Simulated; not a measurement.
Single-point calculation, with input and output: W

System: W (Pm-3m, 1 atom in the cell).
Method: DFT, PBEsol, all-electron LAPW.

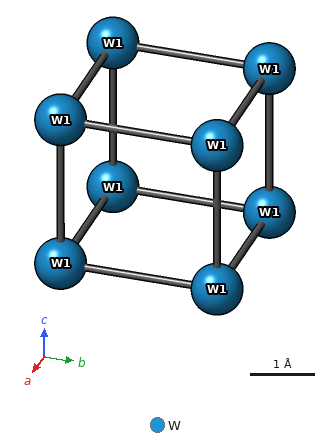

The structure (ball-and-stick view of the cell of the calculation, seen at an oblique angle; atoms are numbered from 1 in the order of the input). An atom can appear more than once, as a periodic image. Near neighbours in the periodic cell (some may lie outside the picture): W has 6 W at 2.61 Å.

What the run reported

- outcome: refused by the program
- space group (tolerance 0.01 Å): Pm-3m (221)
- hardware: 1 thread of Arm Neoverse V1, 112 GiB of memory available, shared host

The input was spoiled on purpose: no occupation method (`scf.occupations`). The program refused the input: “YAML parse error: `scf.occupations.method` is required: fixed only where the cell keeps a band gap throughout the run, explicit beside scf.occupations.values (under evaluate: without them), else a smearing such as fermi_dirac (scf.occupations.width is optional; its entry in the input reference gives the default)”

The input
```yaml
crystal:
  lattice:
    - [2.609509241, 0.0, 0.0]
    - [0.0, 2.609509241, 0.0]
    - [0.0, 0.0, 2.609509241]
  atoms:
    - { symbol: W, position: [0.0, 0.0, 0.0] }
kpoints:
  mp_grid: { grid: [16, 16, 16] }
  band_path:
    path:
      - [0.0, 0.0, 0.0]
      - [0.0, 0.5, 0.0]
      - [0.5, 0.5, 0.0]
      - [0.0, 0.0, 0.0]
      - [0.5, 0.5, 0.5]
      - [0.0, 0.5, 0.0]
      - [0.5, 0.5, 0.5]
      - [0.5, 0.5, 0.0]
    npoints: 14
scf:
  max_iter: 80
hamiltonian:
  xc: pbesol
  pseudopotentials: { kind: all_electron, lapw: { basis_error: 0.001 } }
output:
  forces: true
  stress: true
  eigenvalues: true
  populations: true
```

Run as:
```bash
dft run input.yaml --threads 1 --pin off --max-ram 2048MiB --backend cpu --events-out ev --progress --plain --runs-dir out
```

The program's output
```
Error: YAML parse error: `scf.occupations.method` is required: fixed only where the cell keeps a band gap throughout the run, explicit beside scf.occupations.values (under evaluate: without them), else a smearing such as fermi_dirac (scf.occupations.width is optional; its entry in the input reference gives the default)
```

Time and hardware: the run behind this lasted 0.03 s of wall time on one thread of Arm Neoverse V1. The machine was shared with other jobs. The program was a development build.
